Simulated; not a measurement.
Run report: C2H7ClMg, nudged elastic band

System: C2H7ClMg.
Method: RKS PBE0/def2-SVP.

It belongs to a series of runs on one base structure; here: band between the two ends. Figures and captions count atoms from 1; the log counts them from 0 in places.

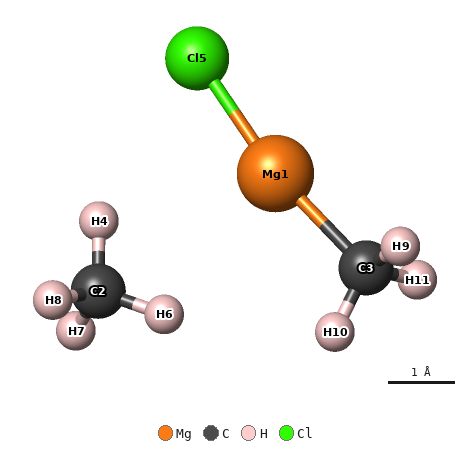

Figure 1. The input geometry (ball-and-stick view, seen at a tilt; atoms are numbered from 1 in the order of the input). Sticks mark near contacts. Bond lengths as drawn: Cl–Mg 2.22 Å, C–H 1.10 Å and C–Mg 2.08 Å.

Input file:
```yaml
crystal:
  periodic: [false, false, false]
  atoms:
    - { symbol: Mg, position_ang: [-0.786272, 1.243291, 0.128021] }
    - { symbol: C, position_ang: [1.649895, -0.727109, 0.891011] }
    - { symbol: C, position_ang: [-1.717483, 0.091936, -1.336989] }
    - { symbol: H, position_ang: [1.502729, 0.255662, 1.366038] }
    - { symbol: Cl, position_ang: [-0.051165, 2.709196, 1.627809] }
    - { symbol: H, position_ang: [0.894276, -0.923602, 0.113288] }
    - { symbol: H, position_ang: [1.57717, -1.509362, 1.657981] }
    - { symbol: H, position_ang: [2.645108, -0.752855, 0.427739] }
    - { symbol: H, position_ang: [-1.776123, 0.634475, -2.296256] }
    - { symbol: H, position_ang: [-1.187069, -0.856142, -1.530245] }
    - { symbol: H, position_ang: [-2.751165, -0.16539, -1.048396] }
basis:
  gaussian: { orbitals: def2-SVP }
hamiltonian:
  xc: pbe0
neb:
  order_check: false
  images: 6
  f_tol: 0.03
  max_iterations: 60
  climbing: false
  final_atoms:
    - { symbol: Mg, position_ang: [-0.71756793, 1.20527967, 0.18744455] }
    - { symbol: C, position_ang: [1.59799468, -0.64214613, 0.76476329] }
    - { symbol: C, position_ang: [-1.68841325, -0.00047055, -1.20517711] }
    - { symbol: H, position_ang: [1.57715947, 0.31207878, 1.31380574] }
    - { symbol: Cl, position_ang: [0.01164381, 2.75009336, 1.61260211] }
    - { symbol: H, position_ang: [1.67804841, -0.47122697, -0.31911926] }
    - { symbol: H, position_ang: [0.70222713, -1.24305943, 0.98292069] }
    - { symbol: H, position_ang: [2.48136025, -1.2042453, 1.09530035] }
    - { symbol: H, position_ang: [-1.92823407, 0.5552136, -2.12765372] }
    - { symbol: H, position_ang: [-1.07383408, -0.86862859, -1.49635371] }
    - { symbol: H, position_ang: [-2.64048342, -0.39278845, -0.80853194] }
  initial_path:
    images:
      - { positions_ang: [[-0.786272, 1.243291, 0.128021], [1.649895, -0.727109, 0.891011], [-1.717483, 0.091936, -1.336989], [1.502729, 0.255662, 1.366038], [-0.051165, 2.709196, 1.627809], [0.894276, -0.923602, 0.113288], [1.57717, -1.509362, 1.657981], [2.645108, -0.752855, 0.427739], [-1.776123, 0.634475, -2.296256], [-1.187069, -0.856142, -1.530245], [-2.751165, -0.16539, -1.048396]] }
      - { positions_ang: [[-0.70072766, 0.98038609, 0.09162837], [1.66212268, -0.67442149, 0.90569599], [-1.79096546, 0.06084491, -1.36392562], [1.45192856, 0.39507206, 1.3492827], [0.1509533, 2.60413735, 1.62952772], [1.15956952, -0.85043481, 0.04137018], [1.41874887, -1.45043029, 1.5717975], [2.64979748, -0.72380264, 0.70936052], [-1.85241943, 0.69276184, -2.23994494], [-1.34230632, -0.86790064, -1.66953912], [-2.80680053, -0.16611236, -1.02525229]] }
      - { positions_ang: [[-0.61518332, 0.71748117, 0.05523573], [1.67435036, -0.62173399, 0.92038098], [-1.86444793, 0.02975381, -1.39086225], [1.40112812, 0.53448213, 1.33252741], [0.35307159, 2.49907869, 1.63124644], [1.42486304, -0.77726762, -0.03054764], [1.26032774, -1.39149858, 1.485614], [2.65448696, -0.69475029, 0.99098204], [-1.92871586, 0.75104868, -2.18363389], [-1.49754363, -0.87965929, -1.80883325], [-2.86243605, -0.16683472, -1.00210858]] }
      - { positions_ang: [[-0.52963898, 0.45457626, 0.0188431], [1.68657804, -0.56904648, 0.93506597], [-1.93793039, -0.00133728, -1.41779887], [1.35032768, 0.67389219, 1.31577211], [0.55518989, 2.39402004, 1.63296516], [1.69015656, -0.70410043, -0.10246547], [1.1019066, -1.33256687, 1.3994305], [2.65917644, -0.66569793, 1.27260356], [-2.00501229, 0.80933552, -2.12732283], [-1.65278095, -0.89141793, -1.94812737], [-2.91807158, -0.16755708, -0.97896486]] }
      - { positions_ang: [[-0.51982412, 0.44914607, 0.02733217], [1.67916371, -0.55690893, 0.91703058], [-1.93377757, -0.01453821, -1.3989686], [1.3609606, 0.68195173, 1.30831036], [0.56416257, 2.39986252, 1.63079275], [1.80212404, -0.63947543, -0.16423793], [0.97691477, -1.29452364, 1.30299331], [2.6357839, -0.73018226, 1.36796947], [-2.02674245, 0.79801246, -2.10323679], [-1.63660453, -0.89320173, -1.94328576], [-2.90225992, -0.20004258, -0.94469857]] }
      - { positions_ang: [[-0.58573872, 0.7011906, 0.08070297], [1.65210737, -0.58532133, 0.86627482], [-1.85198947, -0.00984899, -1.33437144], [1.43302689, 0.55866075, 1.31014215], [0.37998965, 2.51660613, 1.6247292], [1.7607655, -0.58339261, -0.21586504], [0.88535222, -1.27736891, 1.19630244], [2.58430935, -0.88820327, 1.27707976], [-1.99390632, 0.71707951, -2.11137577], [-1.44901438, -0.88501068, -1.79430841], [-2.81500109, -0.2642912, -0.89930969]] }
      - { positions_ang: [[-0.65165333, 0.95323513, 0.13407376], [1.62505102, -0.61373373, 0.81551905], [-1.77020136, -0.00515977, -1.26977427], [1.50509318, 0.43536976, 1.31197395], [0.19581673, 2.63334975, 1.61866566], [1.71940695, -0.52730979, -0.26749215], [0.79378968, -1.26021417, 1.08961157], [2.5328348, -1.04622429, 1.18619006], [-1.9610702, 0.63614656, -2.11951474], [-1.26142423, -0.87681964, -1.64533106], [-2.72774225, -0.32853982, -0.85392081]] }
      - { positions_ang: [[-0.71756793, 1.20527967, 0.18744455], [1.59799468, -0.64214613, 0.76476329], [-1.68841325, -0.00047055, -1.20517711], [1.57715947, 0.31207878, 1.31380574], [0.01164381, 2.75009336, 1.61260211], [1.67804841, -0.47122697, -0.31911926], [0.70222713, -1.24305943, 0.98292069], [2.48136025, -1.2042453, 1.09530035], [-1.92823407, 0.5552136, -2.12765372], [-1.07383408, -0.86862859, -1.49635371], [-2.64048342, -0.39278845, -0.80853194]] }
```

Run on 2 threads of Intel Xeon (Granite Rapids), 64 GiB of memory available, shared host.

Command:
```bash
dft run input.yaml --threads 2 --pin off --max-ram 3072MiB --backend cpu --events-out ev --progress --plain --runs-dir out
```

What the program printed:
```
Engine: dft, x86_64-unknown-linux-gnu
Functional definition: PBE0
  parameter a = 0.25
  parameter kappa = 0.804
  parameter beta = 0.06672455060314922
  exchange = (1 - a)*pbe_x(kappa = kappa, mu = beta*pi^2/3) + a*exact_x
  correlation = pbe_c(beta = beta)
1026 factors; integrals over basis functions are off by at most 3.9e-4 eV
mean field evaluation 1: about -20131.1302 eV, gradient 5.9e1 eV
mean field evaluation 2: about -20126.3823 eV, gradient 6.8e1 eV
mean field evaluation 4: about -20140.1351 eV, gradient 3.1e0 eV
mean field evaluation 8: about -20140.2043 eV, gradient 2.4e-1 eV
mean field evaluation 16: about -20140.2044 eV, gradient 2.0e-5 eV
mean field -20140.20442677 eV, -740.1388611631 hartree, gradient 2.0e-5 eV, S^2 0.000000; 0 other end points of the search recorded, 0 dependent functions left out
the calculation of the forces begins
reference -20140.20446316 eV, -740.1388625004 hartree; 24, 24 occupied and 75, 75 virtual orbitals, 1026 factors
1026 factors; integrals over basis functions are off by at most 5.0e-4 eV
mean field evaluation 32: about -20140.2127 eV, gradient 2.0e-5 eV
mean field -20140.21266421 eV, -740.1391638833 hartree, gradient 2.0e-5 eV, S^2 0.000000; 0 other end points of the search recorded, 0 dependent functions left out
[... from here on the field's lines of each further geometry are left out, up to the last ...]
NEB iter   1: max|band force component| = 5.397e0 eV/Å  barrier→ = 1.7727 eV  barrier← = 1.7809 eV  Δτ_max = 0.2000 Å  (201 SCF iters)
NEB iter   2: max|band force component| = 2.369e0 eV/Å  barrier→ = 0.7549 eV  barrier← = 0.7632 eV  Δτ_max = 0.1894 Å  (168 SCF iters)
NEB iter   3: max|band force component| = 1.161e0 eV/Å  barrier→ = 0.4777 eV  barrier← = 0.4859 eV  Δτ_max = 0.2000 Å  (168 SCF iters)
NEB iter   4: max|band force component| = 7.905e-1 eV/Å  barrier→ = 0.1888 eV  barrier← = 0.1970 eV  Δτ_max = 0.1994 Å  (168 SCF iters)
NEB iter   5: max|band force component| = 5.316e-1 eV/Å  barrier→ = 0.0806 eV  barrier← = 0.0889 eV  Δτ_max = 0.1879 Å  (167 SCF iters)
NEB iter   6: max|band force component| = 5.431e-1 eV/Å  barrier→ = 0.0473 eV  barrier← = 0.0555 eV  Δτ_max = 0.1999 Å  (164 SCF iters)
NEB iter   7: max|band force component| = 1.176e0 eV/Å  barrier→ = 0.1881 eV  barrier← = 0.1963 eV  Δτ_max = 0.1012 Å  (168 SCF iters)
NEB iter   8: max|band force component| = 1.883e-1 eV/Å  barrier→ = 0.0120 eV  barrier← = 0.0202 eV  Δτ_max = 0.1312 Å  (161 SCF iters)
NEB iter   9: max|band force component| = 7.063e-2 eV/Å  barrier→ = 0.0030 eV  barrier← = 0.0112 eV  Δτ_max = 0.1997 Å  (169 SCF iters)
NEB iter  10: max|band force component| = 8.154e-1 eV/Å  barrier→ = 0.0256 eV  barrier← = 0.0338 eV  Δτ_max = 0.0554 Å  (164 SCF iters)
NEB iter  11: max|band force component| = 2.197e-1 eV/Å  barrier→ = 0.0099 eV  barrier← = 0.0181 eV  Δτ_max = 0.1005 Å  (158 SCF iters)
NEB iter  12: max|band force component| = 1.298e-1 eV/Å  barrier→ = 0.0000 eV  barrier← = 0.0082 eV  Δτ_max = 0.0595 Å  (150 SCF iters)
the calculation of the forces begins
reference -20140.20891159 eV, -740.1390259772 hartree; 24, 24 occupied and 75, 75 virtual orbitals, 1026 factors
1026 factors; integrals over basis functions are off by at most 4.4e-4 eV
mean field -20140.21143040 eV, -740.1391185417 hartree, gradient 8.8e-6 eV, S^2 0.000000; 1 other end points of the search recorded, 0 dependent functions left out
the calculation of the forces begins
reference -20140.21146696 eV, -740.1391198852 hartree; 24, 24 occupied and 75, 75 virtual orbitals, 1026 factors
NEB iter  13: max|band force component| = 2.826e-2 eV/Å  barrier→ = 0.0000 eV  barrier← = 0.0082 eV  Δτ_max = 0.0000 Å  (295 SCF iters)
```

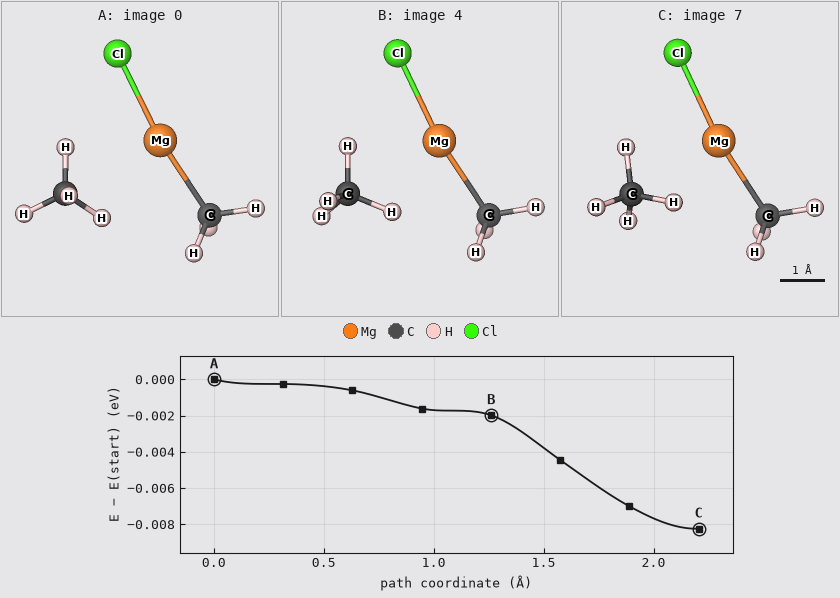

Figure 2. Images of the last band (counted from 0; ball-and-stick, seen at a tilt) above the energy along the path; the line is a cubic interpolation that uses the forces. No image lies above both ends; the end is 0.008 eV below the start. The path is 2.20 Å long. The band converged in 13 iterations.

```
Total energy: -20140.20446316 eV, -740.1388625004 hartree
Atom 0 at    -0.786272     1.243291     0.128021 Å, force    -0.000526    -0.004413    -0.003018 eV/Å
Atom 1 at     1.649895    -0.727109     0.891011 Å, force    -0.006233     0.018584     0.001179 eV/Å
Atom 2 at    -1.717483     0.091936    -1.336989 Å, force     0.001589    -0.006992    -0.003981 eV/Å
Atom 3 at     1.502729     0.255662     1.366038 Å, force     0.006025    -0.012303    -0.001388 eV/Å
Atom 4 at    -0.051165     2.709196     1.627809 Å, force    -0.000615     0.002206     0.000875 eV/Å
Atom 5 at     0.894276    -0.923602     0.113288 Å, force     0.013506    -0.008640     0.005208 eV/Å
Atom 6 at     1.577170    -1.509362     1.657981 Å, force    -0.005218     0.002847    -0.006165 eV/Å
Atom 7 at     2.645108    -0.752855     0.427739 Å, force    -0.012897     0.000063    -0.002226 eV/Å
Atom 8 at    -1.776123     0.634475    -2.296256 Å, force     0.005371    -0.007528     0.008353 eV/Å
Atom 9 at    -1.187069    -0.856142    -1.530245 Å, force    -0.013592     0.018308     0.001331 eV/Å
Atom 10 at    -2.751165    -0.165390    -1.048396 Å, force     0.012589    -0.002132    -0.000168 eV/Å
Dipole moment:     0.017147    -0.415637    -0.242209 e Å
this run last wrote the band of iteration 13 to [file]
```

The last band as extended XYZ (Å, eV, eV/Å):
```
11
Properties=species:S:1:pos:R:3:forces:R:3 image=0 energy=-20140.20443
Mg   -0.7863    1.2433    0.1280   -0.0005  -0.0044  -0.0030
C     1.6499   -0.7271    0.8910   -0.0062   0.0186   0.0012
C    -1.7175    0.0919   -1.3370    0.0016  -0.0070  -0.0040
H     1.5027    0.2557    1.3660    0.0060  -0.0123  -0.0014
Cl   -0.0512    2.7092    1.6278   -0.0006   0.0022   0.0009
H     0.8943   -0.9236    0.1133    0.0135  -0.0086   0.0052
H     1.5772   -1.5094    1.6580   -0.0052   0.0028  -0.0062
H     2.6451   -0.7529    0.4277   -0.0129   0.0001  -0.0022
H    -1.7761    0.6345   -2.2963    0.0054  -0.0075   0.0084
H    -1.1871   -0.8561   -1.5302   -0.0136   0.0183   0.0013
H    -2.7512   -0.1654   -1.0484    0.0126  -0.0021  -0.0002
11
Properties=species:S:1:pos:R:3:forces:R:3 image=1 energy=-20140.20468
Mg   -0.7671    1.2390    0.1327   -0.0005   0.0004   0.0000
C     1.6345   -0.7188    0.8786    0.0000   0.0010   0.0007
C    -1.7063    0.0809   -1.3211    0.0003   0.0005  -0.0003
H     1.5238    0.2819    1.3247   -0.0004  -0.0002  -0.0003
Cl   -0.0378    2.7240    1.6171    0.0004  -0.0003  -0.0001
H     0.9688   -0.8613    0.0125   -0.0002   0.0002  -0.0003
H     1.3991   -1.4789    1.6349   -0.0002  -0.0003   0.0001
H     2.6719   -0.8403    0.5408    0.0005  -0.0007  -0.0001
H    -1.8411    0.6459   -2.2591   -0.0003   0.0000   0.0003
H    -1.1373   -0.8306   -1.5694    0.0004  -0.0003  -0.0004
H    -2.7086   -0.2418   -0.9915    0.0000  -0.0005   0.0004
11
Properties=species:S:1:pos:R:3:forces:R:3 image=2 energy=-20140.20503
Mg   -0.7762    1.2261    0.1492   -0.0003   0.0012   0.0018
C     1.6421   -0.7010    0.8591    0.0007  -0.0085  -0.0010
C    -1.7116    0.0648   -1.3044   -0.0031   0.0012  -0.0024
H     1.5538    0.3061    1.2955    0.0012   0.0012  -0.0020
Cl   -0.0538    2.7147    1.6336    0.0000  -0.0008  -0.0002
H     1.0443   -0.8067   -0.0601    0.0001   0.0027   0.0004
H     1.3053   -1.4460    1.5920   -0.0012   0.0019  -0.0017
H     2.6950   -0.8822    0.6062   -0.0004   0.0035   0.0026
H    -1.7163    0.5732   -2.2836    0.0020  -0.0013   0.0012
H    -1.2191   -0.9115   -1.4466   -0.0006  -0.0016   0.0005
H    -2.7638   -0.1373   -1.0409    0.0016   0.0004   0.0007
11
Properties=species:S:1:pos:R:3:forces:R:3 image=3 energy=-20140.20604
Mg   -0.7765    1.2175    0.1714   -0.0026  -0.0082  -0.0062
C     1.6414   -0.6911    0.8316   -0.0084   0.0098   0.0038
C    -1.7121    0.0575   -1.2834    0.0019   0.0064   0.0089
H     1.5782    0.3142    1.2772    0.0076  -0.0065  -0.0052
Cl   -0.0547    2.7013    1.6600    0.0026   0.0067   0.0068
H     1.1772   -0.7259   -0.1663    0.0043  -0.0004  -0.0030
H     1.1441   -1.4173    1.4884   -0.0013  -0.0036  -0.0017
H     2.7011   -0.9585    0.7263   -0.0026   0.0028   0.0026
H    -1.7424    0.5783   -2.2554    0.0012  -0.0023  -0.0027
H    -1.2012   -0.9063   -1.4441    0.0015  -0.0046  -0.0025
H    -2.7552   -0.1696   -1.0055   -0.0042   0.0000  -0.0009
11
Properties=species:S:1:pos:R:3:forces:R:3 image=4 energy=-20140.20640
Mg   -0.7430    1.2220    0.1506    0.0033   0.0004   0.0075
C     1.6165   -0.6941    0.8430    0.0280  -0.0226   0.0121
C    -1.7014    0.0555   -1.2829    0.0030   0.0034  -0.0013
H     1.5922    0.3159    1.2802   -0.0186   0.0049   0.0017
Cl   -0.0037    2.7287    1.6090    0.0000   0.0030   0.0017
H     1.2231   -0.7061   -0.1850    0.0020   0.0036  -0.0071
H     1.0350   -1.3879    1.4654   -0.0128   0.0160  -0.0015
H     2.6620   -1.0282    0.8127    0.0017  -0.0025  -0.0099
H    -1.8663    0.6235   -2.2142   -0.0054  -0.0038  -0.0032
H    -1.1241   -0.8458   -1.5480    0.0015  -0.0021   0.0017
H    -2.6905   -0.2834   -0.9309   -0.0028  -0.0003  -0.0016
11
Properties=species:S:1:pos:R:3:forces:R:3 image=5 energy=-20140.20888
Mg   -0.7405    1.2125    0.1692   -0.0008  -0.0018   0.0013
C     1.6117   -0.6737    0.8147   -0.0002   0.0087   0.0063
C    -1.6950    0.0344   -1.2579   -0.0008  -0.0002   0.0004
H     1.6014    0.3309    1.2662    0.0001  -0.0061  -0.0035
Cl   -0.0118    2.7305    1.6217    0.0009   0.0021   0.0015
H     1.3714   -0.6372   -0.2586    0.0047   0.0009  -0.0039
H     0.8974   -1.3295    1.3318   -0.0040   0.0011  -0.0045
H     2.6225   -1.0878    0.9261   -0.0016  -0.0022   0.0010
H    -1.8851    0.6007   -2.1854    0.0006  -0.0010  -0.0007
H    -1.1002   -0.8526   -1.5323    0.0004  -0.0016   0.0001
H    -2.6720   -0.3282   -0.8955    0.0006   0.0002   0.0020
11
Properties=species:S:1:pos:R:3:forces:R:3 image=6 energy=-20140.21143
Mg   -0.7288    1.2049    0.1839   -0.0003  -0.0004   0.0003
C     1.6029   -0.6552    0.7858   -0.0008  -0.0032  -0.0004
C    -1.6896    0.0152   -1.2293    0.0001  -0.0012   0.0003
H     1.6033    0.3319    1.2740   -0.0003   0.0024   0.0015
Cl   -0.0019    2.7374    1.6231    0.0005   0.0002  -0.0001
H     1.5210   -0.5603   -0.3071    0.0035   0.0017  -0.0017
H     0.7803   -1.2764    1.1687   -0.0024   0.0021  -0.0039
H     2.5549   -1.1504    1.0190   -0.0013  -0.0008   0.0013
H    -1.8957    0.5757   -2.1569    0.0003  -0.0007   0.0009
H    -1.0878   -0.8664   -1.5064   -0.0003  -0.0002   0.0007
H    -2.6587   -0.3563   -0.8549    0.0009   0.0002   0.0011
11
Properties=species:S:1:pos:R:3:forces:R:3 image=7 energy=-20140.21266
Mg   -0.7176    1.2053    0.1874   -0.0027  -0.0007  -0.0006
C     1.5980   -0.6421    0.7648   -0.0135  -0.0101  -0.0063
C    -1.6884   -0.0005   -1.2052   -0.0036   0.0007  -0.0023
H     1.5772    0.3121    1.3138   -0.0019   0.0063   0.0011
Cl    0.0116    2.7501    1.6126    0.0011   0.0006  -0.0003
H     1.6780   -0.4712   -0.3191    0.0009  -0.0013   0.0113
H     0.7022   -1.2431    0.9829    0.0106   0.0078  -0.0037
H     2.4814   -1.2042    1.0953    0.0039  -0.0028  -0.0016
H    -1.9282    0.5552   -2.1277    0.0014  -0.0016   0.0044
H    -1.0738   -0.8686   -1.4964   -0.0013   0.0000  -0.0018
H    -2.6405   -0.3928   -0.8085    0.0051   0.0011  -0.0001
```

Summary:

```tsv
quantity	value
outcome	converged
highest image above the start	0.000 eV
highest image above the end	0.008 eV
wall time	1.7 min (CPU time 3.2 min)
peak memory	0.21 GiB
```

Notes:

Whether the highest image is a saddle point, and of what order, was not checked.
